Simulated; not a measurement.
Single-point calculation, with input and output: BiTeBr

- system: BiTeBr (slab, 3 atoms in the cell)
- method: DFT, HSE06, plane waves, PAW, no spin polarisation (unnamed code)

The geometry comes from this level: r2SCAN. Figures and captions count atoms from 1; the log counts them from 0 in places.

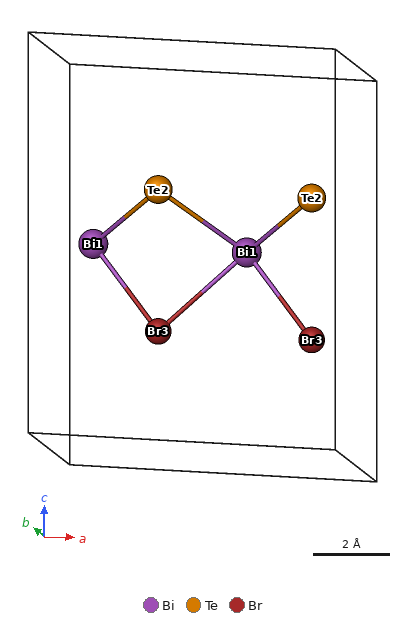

Figure 1. The input geometry (ball-and-stick view of the 2 × 1 repeat of the cell, with the vacuum cut short, seen slightly off an axis; atoms are numbered from 1 in the order of the input).

## Input
```yaml
crystal:
  lattice:
    - [4.2005428821, 0.0, 0.0]
    - [-2.100271441, 3.6377768456, 0.0]
    - [0.0, 0.0, 31.0286717608]
  atoms:
    - { symbol: Bi, position: [0.3333333333, 0.6666666667, 0.2917932505] }
    - { symbol: Te, position: [0.6666666667, 0.3333333333, 0.351023935] }
    - { symbol: Br, position: [0.6666666667, 0.3333333333, 0.2273457466] }
  periodic: [true, true, false]
kpoints:
  mp_grid: { grid: [6, 6, 1] }
  band_path:
    path:
      - [0.0, 0.0, 0.0]
      - [0.5, 0.0, 0.0]
      - [0.3333333333, 0.3333333333, 0.0]
      - [0.0, 0.1666666667, 0.0]
    npoints: 1
hamiltonian:
  xc: hse06
scf:
  occupations: { method: fixed }
  n_extra_bands: 4
output:
  forces: true
  stress: true
  eigenvalues: true
```

## The program's output
```
Warning: output.stress: scf.convergence.dr2_threshold = 1e-7 eV (the SCF's general default) is looser than the 3e-10 eV advised for a printed stress (1e-10 eV for each atom of the cell: 3). What an SCF threshold leaves in a stress goes as its square root, and in the free energy as the threshold itself, and one threshold admits the most on a small cell: of the crystals measured, under no hybrid functional and no lock of the moments, on runs that ended without the residual-converged pass, on stresses that held no estimate of that error, the worst erred by over 100 MPa in a component at 1e-7 eV an atom and by under 5 at 1e-10. Set scf.convergence.dr2_threshold to 3e-10 eV or tighter. The threshold is an SCF's pass mark: one that does not reach it within its budget of iterations ends unconverged, or closes short of it on a stop that the run arms, and scf.convergence.dr2_threshold's page says what that costs each kind of run
Warning: output.stress: scf.exx.energy_threshold = 1e-6 eV is looser than the 3e-8 eV advised for a stress under a hybrid functional (1e-8 eV for each atom of the cell: 3). Every SCF of the exchange loop can meet its threshold on dr2 while the loop round them stops early: no threshold on dr2 bounds what that leaves in the stress. Set scf.exx.energy_threshold to 3e-8 eV or tighter. The threshold is the loop's pass mark: a loop that does not reach it within its budget of cycles ends unconverged, and scf.exx.energy_threshold's page has the law
scf.n_extra_bands = 4 over 19 filled bands (N_el = 38.0): the run solves 23 bands
Engine: dft, x86_64-unknown-linux-gnu
Pseudopotentials: kind: paw
Pseudopotential: Bi, paw, valence charge 15, recommended cutoff 420 eV (normal), Bi.paw
Pseudopotential: Te, paw, valence charge 16, recommended cutoff 420 eV (normal), Te.paw
Pseudopotential: Br, paw, valence charge 7, recommended cutoff 420 eV (normal), Br.paw
Functional definition: HSE06
  parameter a = 0.25
  parameter omega = 0.11/bohr
  exchange = pbe_x - a*pbe_x_sr(omega) + a*exact_x_sr(omega)
  correlation = pbe_c
davidson cushion auto → on  (no smearing: the cushion is to keep the highest requested band from converging to the state above it; pin scf.eigensolver.cushion to override)
Crystal: 3 atoms, lattice volume = 474.138 Å³
Basis set: ecut = 420 eV, 9121 PW (Γ), exchange–correlation on 60×60×432 points (8 copies of the dense FFT grid, shifted against one another)
Bands: 23, of which v1, the nominal top of the filled ones, is band 19 counted from 1 (18 counted from 0)
Symmetry: 6 space group operations
Space group: P3m1 (ITA 156), of the structure as read, at distance tolerance 7.8e-5 Å
k-points: 7 of 36 (time reversal used)
Non-local potential: Bi, projectors of the file, l = 0: 2, l = 1: 2, l = 2: 2, l = 3: 2
Non-local potential: Te, projectors of the file, l = 0: 2, l = 1: 2, l = 2: 2, l = 3: 2
Non-local potential: Br, projectors of the file, l = 0: 2, l = 1: 2, l = 2: 2
PAW form: soft (Blöchl's): semilocal exchange-correlation on the pseudo side does not see the compensation charge
PAW frozen core: Bi, regenerated for the run's functional, and the local potential with it (the file was generated under x = pbe(κ = 0.804, μ = 0.2195149727645171), c = pbe(β = 0.06672455060314922))
PAW frozen core: Te, regenerated for the run's functional, and the local potential with it (the file was generated under x = pbe(κ = 0.804, μ = 0.2195149727645171), c = pbe(β = 0.06672455060314922))
PAW frozen core: Br, regenerated for the run's functional, and the local potential with it (the file was generated under x = pbe(κ = 0.804, μ = 0.2195149727645171), c = pbe(β = 0.06672455060314922))
PAW one-centre angular grid: Bi, 590 points (default); XC on 64 Gauss nodes
PAW one-centre angular grid: Te, 590 points (default); XC on 64 Gauss nodes
PAW one-centre angular grid: Br, 110 points (default); XC on 64 Gauss nodes
Initial density: superposition of atomic densities (neutral atoms: chi_scale 0, normalization atom), corrected by the library's trained network
Initial wavefunctions: pseudopotential atomic-orbital guess
Functional: x = pbe(κ = 0.804, μ = 0.2195149727645171), c = pbe(β = 0.06672455060314922), warm-up for x = pbe(κ = 0.804, μ = 0.2195149727645171) + 0.25 (exact − pbe) at short range (hse, ω = 0.20786987370883472 Å⁻¹), c = pbe(β = 0.06672455060314922); HSE06 as pw.x's `hse` composes it (authors' and Libxc's form: `xc: wpbeh`)
SCF iter   1: F=—  HF=-22160.832186 eV  |F-HF|=—  |Δ(HF+E_count)|=         —  Δρ=1.60e-3  dr2=1.29e-1  ethr=1.77e-3  ⟨swp⟩=15.1  Hψ=768  notcnv=0
preconditioner: auto → none  [insulator: Δε(μ)=1.859 eV  Ē_g=8.428 eV  n_scr=46 (ndim 8)  ℏωp=7.2 eV  f_vac=0.753]
SCF iter   2: F=—  HF=-22161.069329 eV  |F-HF|=—  |Δ(HF+E_count)|=   2.37e-1  Δρ=6.21e-3  dr2=3.03e0  ethr=3.40e-4  ⟨swp⟩=7.0  Hψ=476  notcnv=0  defer=7  recentre
SCF iter   3: F=—  HF=-22160.824077 eV  |F-HF|=—  |Δ(HF+E_count)|=   2.45e-1  Δρ=6.93e-4  dr2=1.48e-2  ethr=3.40e-4  ⟨swp⟩=4.4  Hψ=436  notcnv=0
iter 4 solved again at ethr=1.56e-6 eV; its pass at ethr=3.88e-5 eV (dr2=5.93e-4 eV) is discarded
SCF iter   4: F=—  HF=-22160.824442 eV  |F-HF|=—  |Δ(HF+E_count)|=   3.65e-4  Δρ=3.36e-4  dr2=6.59e-4  ethr=1.56e-6  ⟨swp⟩=4.9  Hψ=912  notcnv=0  defer=2
SCF iter   5: F=-22160.825693 eV  HF=-22160.825301 eV  |F-HF|=3.92e-4  |Δ(HF+E_count)|=   8.59e-4  Δρ=1.59e-4  dr2=1.01e-4  ethr=1.56e-6  ⟨swp⟩=5.9  Hψ=443  notcnv=0  defer=7
SCF 1 stopped early in 5 iterations: F = -22160.825693 eV  dr2 = 1.01e-4
  greatest PAW one-centre occupation: 0.998 electrons in one spin orbital (limit 2), on the Te atom at site 1 (counted from 0), in its partial waves of l = 2
Initial density: handed on by an earlier stage of this run
Initial wavefunctions: those handed on with the density
Functional: x = pbe(κ = 0.804, μ = 0.2195149727645171) + 0.25 (exact − pbe) at short range (hse, ω = 0.20786987370883472 Å⁻¹), c = pbe(β = 0.06672455060314922); HSE06 as pw.x's `hse` composes it (authors' and Libxc's form: `xc: wpbeh`)
Exchange kernel: α = 0.2500, screened, ω = 0.2079 Å⁻¹, Wigner–Seitz truncation, v(0) = 1046.8599 eV·Å³, q-mesh 6×6×1, nearest image of the exchange supercell L = 25.20 Å, pair-density grid 20×20×135, without the augmentation charges, whose exchange is taken in its separable form by FFT convolution over the k-point mesh (sized by the pseudopotential files, 25×25×216 at the most), smooth part of the exact exchange by density-matrix convolution in up to 11.60 GiB of GPU memory as planned if the GPU has room (build and FFT work areas not counted)
Frozen-core exchange: fock
SCF iter   1: F=—  HF=-22170.773078 eV  |F-HF|=—  |Δ(HF+E_count)|=         —  Δρ=2.24e-3  dr2=5.46e-2  ethr=2.66e-6  ⟨swp⟩=12.4  Hψ=870  notcnv=0
preconditioner: auto → none  [insulator: Δε(μ)=2.393 eV  Ē_g=8.478 eV  n_scr=46 (ndim 8)  ℏωp=6.8 eV  f_vac=0.751]
SCF iter   2: F=—  HF=-22170.761908 eV  |F-HF|=—  |Δ(HF+E_count)|=   1.12e-2  Δρ=1.05e-3  dr2=1.74e-2  ethr=2.66e-6  ⟨swp⟩=6.7  Hψ=679  notcnv=0  defer=5
SCF iter   3: F=—  HF=-22170.760122 eV  |F-HF|=—  |Δ(HF+E_count)|=   1.79e-3  Δρ=4.99e-4  dr2=2.36e-3  ethr=2.66e-6  ⟨swp⟩=6.0  Hψ=591  notcnv=0  defer=7
SCF iter   4: F=—  HF=-22170.767695 eV  |F-HF|=—  |Δ(HF+E_count)|=   7.57e-3  Δρ=3.21e-4  dr2=7.44e-4  ethr=2.66e-6  ⟨swp⟩=5.7  Hψ=567  notcnv=0  defer=5
SCF iter   5: F=—  HF=-22170.767546 eV  |F-HF|=—  |Δ(HF+E_count)|=   1.48e-4  Δρ=6.19e-5  dr2=6.38e-5  ethr=1.81e-6  ⟨swp⟩=4.0  Hψ=391  notcnv=0  defer=3
SCF iter   6: F=—  HF=-22170.767669 eV  |F-HF|=—  |Δ(HF+E_count)|=   1.23e-4  Δρ=4.12e-5  dr2=1.72e-5  ethr=1.34e-7  ⟨swp⟩=4.9  Hψ=539  notcnv=0  defer=1
SCF iter   7: F=-22170.767665 eV  HF=-22170.767665 eV  |F-HF|=6.96e-8  |Δ(HF+E_count)|=   3.66e-6  Δρ=7.00e-6  dr2=1.13e-6  ethr=4.27e-8  ⟨swp⟩=4.3  Hψ=427  notcnv=0  defer=4
SCF 2 stopped early in 7 iterations: F = -22170.767665 eV  dr2 = 1.13e-6
  Residual-converged pass: ⟨swp⟩=6.0  Hψ=695  notcnv=0  max |occ|·‖R‖ = 6.1e-6 eV (tolerance 6.7e-6 eV)  dr2=1.15e-6  dr2_onsite=3.54e-8  max |Δocc| = 0.0e0
hybrid outer 1: dexx = +8.681e-3 eV, tail = 6.36e-5 eV
Exchange kernel: α = 0.2500, screened, ω = 0.2079 Å⁻¹, Wigner–Seitz truncation, v(0) = 1046.8599 eV·Å³, q-mesh 6×6×1, nearest image of the exchange supercell L = 25.20 Å, pair-density grid 20×20×135, without the augmentation charges, whose exchange is taken in its separable form by FFT convolution over the k-point mesh (sized by the pseudopotential files, 25×25×216 at the most), smooth part of the exact exchange by density-matrix convolution in up to 11.60 GiB of GPU memory as planned if the GPU has room (build and FFT work areas not counted)
Frozen-core exchange: fock
SCF iter   1: F=—  HF=-22170.767731 eV  |F-HF|=—  |Δ(HF+E_count)|=         —  Δρ=1.32e-5  dr2=1.33e-6  ethr=8.37e-7  ⟨swp⟩=2.9  Hψ=363  notcnv=0
preconditioner: auto → none  [insulator: Δε(μ)=2.421 eV  Ē_g=8.431 eV  n_scr=46 (ndim 8)  ℏωp=6.8 eV  f_vac=0.752]
SCF iter   2: F=—  HF=-22170.767731 eV  |F-HF|=—  |Δ(HF+E_count)|=   5.73e-7  Δρ=9.07e-6  dr2=3.56e-7  ethr=3.30e-9  ⟨swp⟩=5.9  Hψ=612  notcnv=0  defer=5
SCF iter   3: F=—  HF=-22170.767731 eV  |F-HF|=—  |Δ(HF+E_count)|=   2.57e-8  Δρ=2.66e-6  dr2=1.10e-7  ethr=7.41e-10  ⟨swp⟩=5.0  Hψ=454  notcnv=0  defer=7
SCF iter   4: F=—  HF=-22170.767731 eV  |F-HF|=—  |Δ(HF+E_count)|=   4.03e-7  Δρ=2.04e-6  dr2=7.56e-8  ethr=1.16e-10  ⟨swp⟩=5.7  Hψ=617  notcnv=0  defer=5
SCF iter   5: F=—  HF=-22170.767731 eV  |F-HF|=—  |Δ(HF+E_count)|=   9.93e-9  Δρ=5.49e-7  dr2=2.81e-9  ethr=1.16e-10  ⟨swp⟩=4.6  Hψ=398  notcnv=0  defer=4
SCF iter   6: F=-22170.767731 eV  HF=-22170.767731 eV  |F-HF|=1.19e-9  |Δ(HF+E_count)|=   9.35e-9  Δρ=3.35e-7  dr2=1.63e-9  ethr=4.15e-12  ⟨swp⟩=6.0  Hψ=583  notcnv=0  defer=5
SCF 3 converged in 6 iterations: F = -22170.767731 eV  dr2 = 1.63e-9
  Residual-converged pass: ⟨swp⟩=4.0  Hψ=479  notcnv=0  max |occ|·‖R‖ = 4.8e-7 eV (tolerance 5.4e-7 eV)  dr2=1.63e-9  dr2_onsite=4.39e-11  max |Δocc| = 0.0e0
```

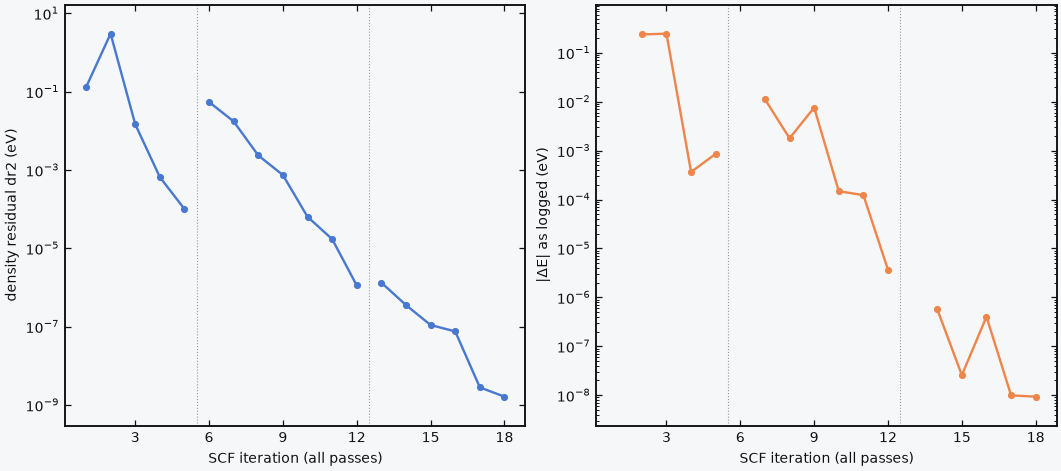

Figure 2. Convergence of the self-consistent field: density residual dr2 and size of the energy change against the SCF iteration. The run starts with a semilocal functional; after that each stretch between dotted lines is one SCF of the hybrid functional between two exact rebuilds of the exchange operator by the outer loop. Early passes are stopped at a loose threshold. The passes take 5, 7 and 6 iterations.

```
hybrid outer 2: dexx = +5.315e-7 eV, tail = 1.47e-8 eV, Δε = 1.86e-3 eV (about 4.73e-5 eV left of the loop's levels), ΔF = 6.71e-3 eV/Å (tail 7.31e-4)
NSCF: frozen V_eff on 4 k-points
hybrid SCF converged: 2 outer / 13 inner (+5 warm-up), last move |dexx| = 5.32e-7 eV, tail = 1.47e-8 eV
Stability not checked: this state was not tested for a lower state beside it, because the functional holds exact exchange (a hybrid, or Hartree-Fock), whose exchange loop this test does not read (fock_operator; see scf.lower_state_search)
Free energy (F): -22170.767732 eV
Frozen-core exchange: fock
Harris-Foulkes:  -22170.767732 eV  (|F-HF|=1.19e-9)
Internal energy: -22170.767732 eV  (E = F + TS)
E sigma→0 (E₀):  -22170.767732 eV
Fermi energy:    -6.786302 eV
--- Per-component energies (eV) ---
  E_band       = -978.366172
  E_kinetic    = 611.284319
  E_local      = -54772.418448  (includes V_loc(G=0)·N_el)
  E_nonlocal   = 321.465531
  E_hartree    = 26979.751452
  E_xc         = -429.341814
  E_vxc        = -281.100916  (∫ρ·V_xc dr)
  E_exx        = -92.955071  (= α·E_x^exact, valence–valence)
  E_paw        = -17599.519504  (= ΣΔE_a)
  E_vpaw       = -631.187857  (= ΣTr[D̂ρ^β])
  E_aug_tail   = -0.000634  (compensation charges beyond the density's cutoff)
  E_ewald      = 22811.358913
  E_core_change = -0.392475  (= ΣΔE_core)
  E_smearing   = -0.000000  (= −TS)
  E_closure    = 0.000000  (closes the sum)
  Σ components = -22170.767732   (vs F -22170.767732, Δ=0.00e0)
--- Forces (eV/Å), atoms counted from 1 ---
  atom   1  Bi    -0.00000000     0.00000000     0.04687856
  atom   2  Te    -0.00000000    -0.00000000    -0.16061893
  atom   3  Br     0.00000000    -0.00000000     0.11376968
  max |Σ_I F_I| component: 2.93e-5 eV/Å
--- 2D stress c σ (N/m, compression-positive) ---
       -0.306595      -0.000000      -0.000000
        0.000000      -0.306595       0.000000
        0.000000       0.000000       0.000000
  P = ½ c Tr σ = -0.3066 N/m
--- Band table (eV; the first three rows and the last of 7) ---
  k-point 0: bands = ["-44.9061", "-44.9061", "-44.8783", "-44.8783", "-44.8658", "-31.2754", "-31.2754", "-31.2312", "-31.2312", "-31.2266", "-21.9469", "-19.7025", "-15.6256", "-8.7697", "-8.1587", "-8.1587", "-7.4443", "-6.7863", "-6.7863", "-3.8077", "-3.6512", "-3.6512", "-1.0642"]
  k-point 1: bands = ["-44.9061", "-44.9055", "-44.8785", "-44.8784", "-44.8655", "-31.2769", "-31.2699", "-31.2355", "-31.2319", "-31.2235", "-21.8369", "-19.4764", "-15.7588", "-9.3415", "-8.8067", "-8.4126", "-7.7734", "-7.0984", "-6.9336", "-4.0891", "-3.2500", "-2.8391", "-0.7571"]
  k-point 2: bands = ["-44.9061", "-44.9043", "-44.8789", "-44.8784", "-44.8648", "-31.2806", "-31.2591", "-31.2440", "-31.2331", "-31.2168", "-21.6082", "-18.8389", "-16.3020", "-10.3617", "-9.7201", "-8.8927", "-7.9148", "-7.4922", "-7.3993", "-4.1965", "-2.8806", "-2.8263", "-0.2031"]
  k-point 6: bands = ["-44.9050", "-44.9045", "-44.8789", "-44.8788", "-44.8644", "-31.2728", "-31.2614", "-31.2439", "-31.2392", "-31.2133", "-21.4338", "-17.6513", "-17.4139", "-10.6734", "-10.0939", "-10.0038", "-8.7494", "-7.4623", "-7.3890", "-4.3654", "-2.2054", "-2.1321", "1.3445"]
  the weakly bound empty levels are not read free of the cell's end (exact_exchange)
```

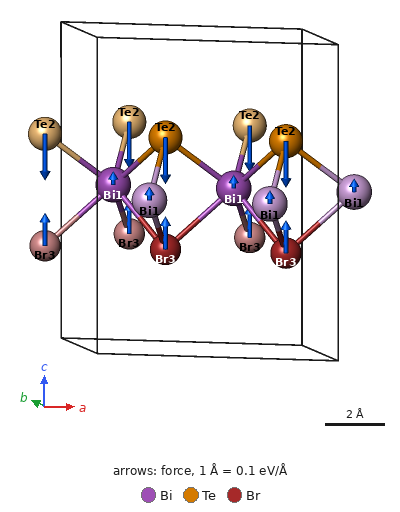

Figure 3. Forces on the atoms as blue arrows (ball-and-stick view of the 2 × 1 repeat of the cell, with the vacuum cut short, seen slightly off an axis; neighbours outside the cell are drawn fainter; atoms are numbered from 1 in the order of the input). The largest act on Te2 (0.16 eV/Å); Br3 (0.11 eV/Å). The geometry is not a stationary point of this energy.

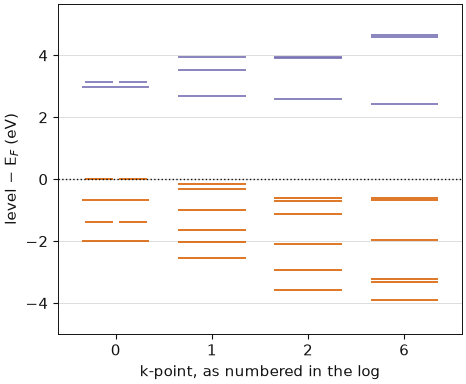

Figure 4. Kohn–Sham levels near the Fermi level (dotted) at the few k-points that the log prints; levels within 0.02 eV of each other stand side by side. Among these points the highest filled and lowest empty levels are 2.42 eV apart, which is the gap on the mesh.

## Results in brief

- outcome: converged
- electrons treated: 38
- free energy: −22170.7677 eV
- Fermi energy: −6.786 eV
- gap on the k-point mesh: 2.42 eV
- largest force (length of the vector): 0.161 eV/Å
- hardware: 1 × NVIDIA H100 80GB HBM3, 2 threads of AMD EPYC (Zen 3), 1656 GiB of memory available, shared host
- wall time: 61 s (CPU time 65 s)
- peak memory: 4.3 GiB

## Notes

The program warns: the exchange loop's threshold is looser than advised for the stress; the SCF threshold is looser than advised for the printed stress. Spin–orbit coupling is left out, which matters for Bi.
